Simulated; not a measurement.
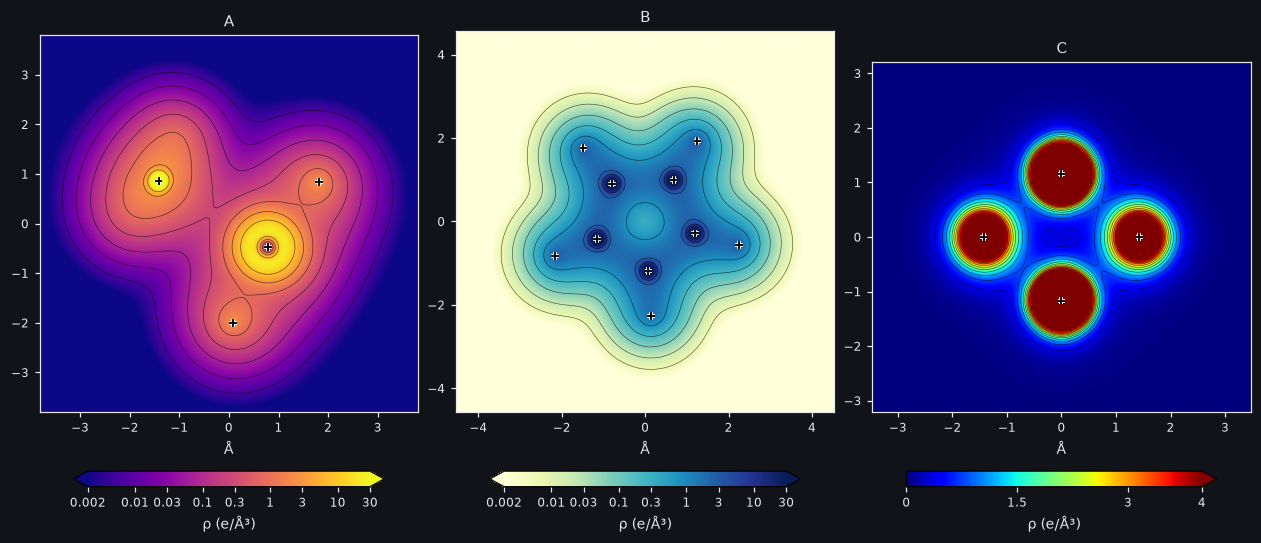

The electron density of 3 systems, each on a plane through atoms (crosses mark nuclei in the plane).

Theory: UKS PBE0-D4/def2-TZVP.

System 1: C5H5Li (charge +1, doublet), the plane of atoms C2, C6 and C5. Geometry: PBE0-D4/def2-SVP.

```xyz
11

Li   -0.0361    0.0241   -1.8145
C    -0.8855    0.8195    0.1855
C     0.4521    1.1390    0.1405
C     1.1922   -0.1073    0.1534
C     0.2642   -1.2014    0.1091
C    -1.0076   -0.6596    0.1738
H    -1.7209    1.5177    0.2619
H     0.8865    2.1380    0.1842
H     2.2793   -0.1974    0.2270
H     0.5220   -2.2602    0.1326
H    -1.9464   -1.2124    0.2466
```

System 2: Cu2O2 (triplet), the molecular plane. Geometry: PBE0-D4/def2-SVP.

| atom | x (Å) | y (Å) | z (Å) |
| --- | --- | --- | --- |
| Cu | 1.1520 | -0.1543 | 0.0715 |
| Cu | -1.1519 | 0.1552 | -0.0713 |
| O | 0.1314 | 0.3407 | -1.3822 |
| O | -0.1315 | -0.3416 | 1.3820 |

System 3: CH5In (InH2Me) (charge +1, doublet), the plane of atoms H2, In1 and H3. Geometry: PBE0-D4/def2-TZVP; core potentials replace the inner electrons of In.

```xyz
7

In    0.7346    1.2795   -0.0055
H     2.2730    0.6209    0.0329
H    -0.6037    2.2837   -0.0520
C    -0.5503   -0.9546    0.0119
H    -0.5044   -1.1076   -1.0638
H    -1.4828   -0.6016    0.4398
H     0.1337   -1.5203    0.6366
```

Question: Match each panel to its system.

Answer: Panel A is system 3, CH5In: the plane holds In, H and C. C–In (2.58 Å): ρ at the midpoint is about 0.25 e/Å³. Panel B is system 1, C5H5Li: the plane holds C and H. C–C (1.38 Å): the density is about 2.2 e/Å³ at the midpoint. Panel C is system 2, Cu2O2: the plane holds Cu and O. Cu–O (1.84 Å): ρ is about 0.8 e/Å³ halfway.

Time and hardware: 3 timed runs behind this (PBE0-D4/def2-TZVP single point; inputs of 4 to 11 atoms) took 0.65 to 8 s of wall time each, on 4 threads of Arm Neoverse V2. Launch command: `dft run in.yaml --threads 4 --pin off --events-out ev --progress --plain --max-ram 3916MiB`. The hosts were shared, and the program was a development build.
